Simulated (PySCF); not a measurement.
**C₅H₈F₃NSi: density, localisation and related maps**

```xyz
18

N     2.0068   -1.7495   -0.1368
Si    0.9735   -0.7047    0.7443
C    -0.6939   -0.2465    0.0285
C    -1.7190   -0.9246   -0.5093
C    -2.5535    0.2878   -0.7804
C    -1.3849    1.0921   -0.1638
C     1.9747    0.9630    0.6877
F     1.3599    1.9726    1.3392
F     2.1728    1.4105   -0.5752
F     3.2035    0.8671    1.2340
H     2.6173   -1.3967   -0.8568
H     1.7394   -2.7002   -0.3259
H     0.9386   -1.1196    2.1452
H    -1.9020   -1.9689   -0.6920
H    -3.4900    0.3390   -0.2267
H    -2.7516    0.4924   -1.8318
H    -0.8796    1.7702   -0.8480
H    -1.6210    1.6222    0.7562
```

Geometry: GFN2-xTB.

These are results of PySCF 2.14.0, PBE0/pcSseg-1, SCF density, gas phase, non-relativistic, not measurements.

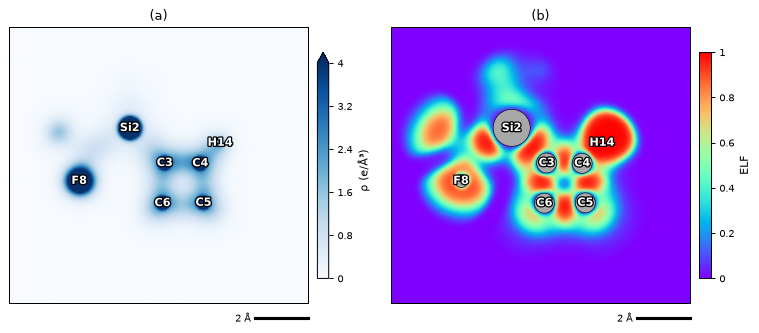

Figure 1. (a) total electron density; (b) ELF on the plane of atoms C3, C4 and C5. Grey discs cover the atomic cores in the ELF map.

What do the fields say about this system?

Atoms in the plane: Si, C, F and H.
C–C (1.34 Å): ρ is about 2.3 e/Å³ halfway; the ELF peaks at about 0.90 between the atoms; a short, multiple covalent bond.
C–Si (1.87 Å): ρ at the midpoint is about 0.96 e/Å³; the ELF peaks at about 0.95 between the atoms (localised, covalent bonding).
C–C (1.50 Å): the density is about 1.7 e/Å³ at the midpoint; the ELF peaks at about 0.95 between the atoms; localised, covalent bonding.
C–C (1.55 Å): the density is about 1.6 e/Å³ at the midpoint; the ELF peaks at about 0.95 between the atoms: a covalent bond.
The ELF also peaks beside F8 and F10, away from the bonds: lone-pair regions.

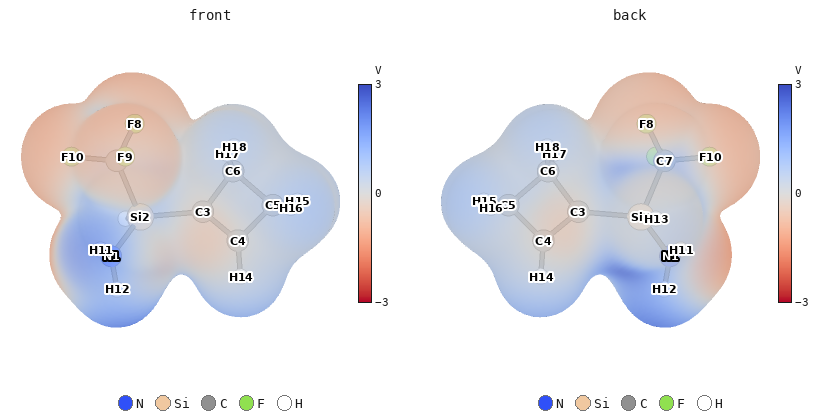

Figure 2. The electrostatic potential painted on the density surface at 0.002 e/bohr³, seen from the front and from behind; the colour scale runs from red (negative) to blue (positive).

Which sites attract a positive test charge, and which a negative one?

A positive charge is drawn to the negative regions and a negative charge to the positive ones. The most negative region (about −1.2 V) lies over N1, the most positive (about +2.0 V) over Si2. N1 is a likely acceptor of a hydrogen bond.

Timing: the PBE0/pcSseg-1 NMR shielding run behind this (18 atoms in its input) took 93 s of wall time on one thread of Arm Neoverse N1, with a peak memory of 0.96 GiB. The host was shared with other jobs, which can slow a run.
